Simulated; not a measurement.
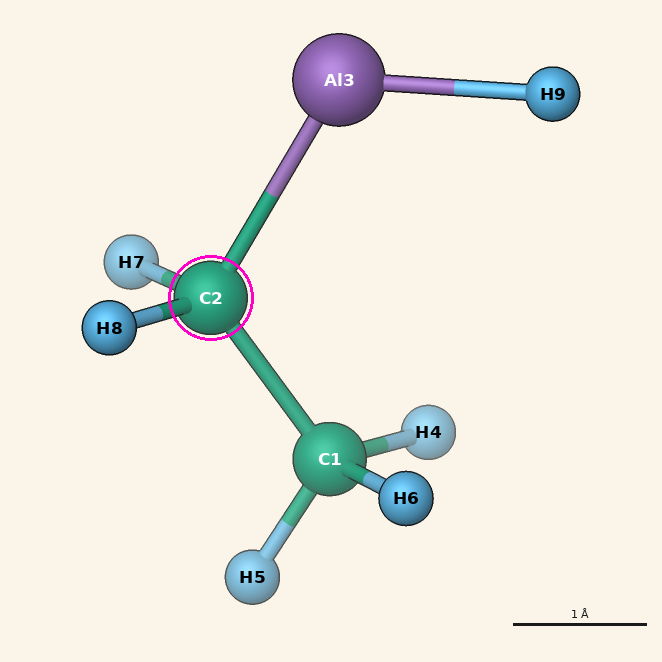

Orthographic view. Distant atoms are faded towards the background colour. The species is neutral and a spin doublet. The computed structure is the end point of a PBE-D4/def2-SVP optimisation. No frequency run is at hand to confirm it as a minimum.

Question: Name the neighbours of the circled atom.

Answer: The circled atom is C2; it is bonded to C1, Al3, H7, H8.

Question: Which two atoms are farthest apart in space?

Answer: H5 and H9, 4.51 Å.

Question: Of C1 and H6, which is nearer the viewer?

Answer: H6; the bond to C1 points away from the viewer, so it looks shorter than its 1.11 Å.

The run behind this (9 atoms in its input) took 7.5 s on 2 threads of AMD EPYC 7R13. The host was shared with other jobs. The program was a development build.
